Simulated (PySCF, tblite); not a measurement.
# C₆H₁₅B: geometry, infrared bands and NMR shifts

Wanted: the infrared bands and NMR shifts of C₆H₁₅B (`CCCBC(C)C`), by calculation.

Programs: tblite 0.8.0 and PySCF 2.14.0, with density-fitted response routines of our own. Each step states its level of theory. These are calculated values for one molecule in the gas phase, unless marked as measured. Atoms are numbered from 0 throughout.

## Step 1: Starting geometry

22 atoms, charge 0, multiplicity 1; geometry from: force field or distance geometry start.

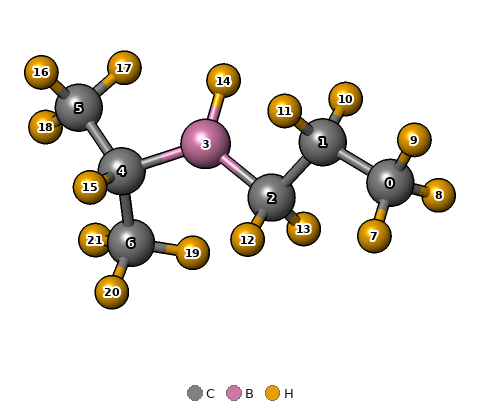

As it starts; carbon grey, boron pink, hydrogen amber, atoms numbered; sticks join atoms by distance.

## Step 2: Optimising the geometry with GFN2-xTB

Job settings and geometry (Å):

```
{"job": {"kind": "relax", "xc": "GFN2-xTB", "basis": "xTB"}, "charge": 0, "multiplicity": 1}
C      3.476500     0.205100    -0.040500
C      2.066000     0.723500     0.141200
C      1.009200    -0.319200    -0.211100
B     -0.370200     0.422400     0.046200
C     -1.727700    -0.283000     0.414800
C     -2.871400     0.710900     0.372000
C     -1.917100    -1.404300    -0.586400
H      3.650300    -0.787800     0.406900
H      3.808700     0.200000    -1.102900
H      4.137100     0.955100     0.474900
H      1.919700     1.581700    -0.537400
H      1.860500     1.077400     1.191700
H      1.142000    -1.160100     0.489800
H      1.108700    -0.692000    -1.238500
H     -0.446200     1.580600    -0.256600
H     -1.638200    -0.726500     1.437500
H     -3.110700     1.139000     1.373900
H     -2.510100     1.562700    -0.256500
H     -3.774000     0.338900    -0.088700
H     -1.142500    -1.355000    -1.376700
H     -1.740400    -2.348800    -0.011100
H     -2.940700    -1.401200    -1.028600
```

On the command line:

```
OMP_NUM_THREADS=1 python probes_run.py task.json out
```

This one command runs all jobs of the session in turn.

**Question.** This job is followed by: GFN2-xTB harmonic vibrations, gas phase; GIAO PBE0/pcSseg-1 NMR shielding, non-relativistic, gas phase. Predict these results of the whole session: strongest single infrared mode (GFN2-xTB); zero-point energy (GFN2-xTB); 13C shifts against TMS (PBE0/pcSseg-1, means over atoms taken as alike); 1H shifts against TMS (PBE0/pcSseg-1, means over atoms taken as alike); 11B shifts against BF3·OEt2 (PBE0/pcSseg-1).

As calculated:

| quantity | value |
| --- | --- |
| strongest single infrared mode (GFN2-xTB) | 2616 cm⁻¹, 133 km/mol |
| zero-point energy (GFN2-xTB) | 123.9 kcal/mol |
| 13C shifts against TMS (PBE0/pcSseg-1, means over atoms taken as alike) | 35.6, 33.8, 26.0, 20.8, 20.2 ppm |
| 1H shifts against TMS (PBE0/pcSseg-1, means over atoms taken as alike) | 7.89, 1.67, 1.27, 1.17, 1.10, 1.06 ppm |
| 11B shifts against BF3·OEt2 (PBE0/pcSseg-1) | 93.7 ppm |

Over 172 steps the energy fell by 0.798 eV; of the close pairs, C0–H9 changed most, 1.125 to 1.088 Å. No mode is imaginary among the 60: a minimum at this level. The strongest single mode, at 2616 cm⁻¹, moves mainly H14. GFN2-xTB is a fitted tight-binding method: band positions and strengths are rough. Its intensities can rank the bands wrongly. At PBE0/pcSseg-1: The widest tensor belongs to B3: span 173 ppm, with a paramagnetic part of -185 ppm.

Wall times with 22 atoms in the input: PBE0/pcSseg-1 NMR shielding in PySCF, 31 s, on one thread of Arm Neoverse V1. The hosts were shared with other jobs, which can slow a run.
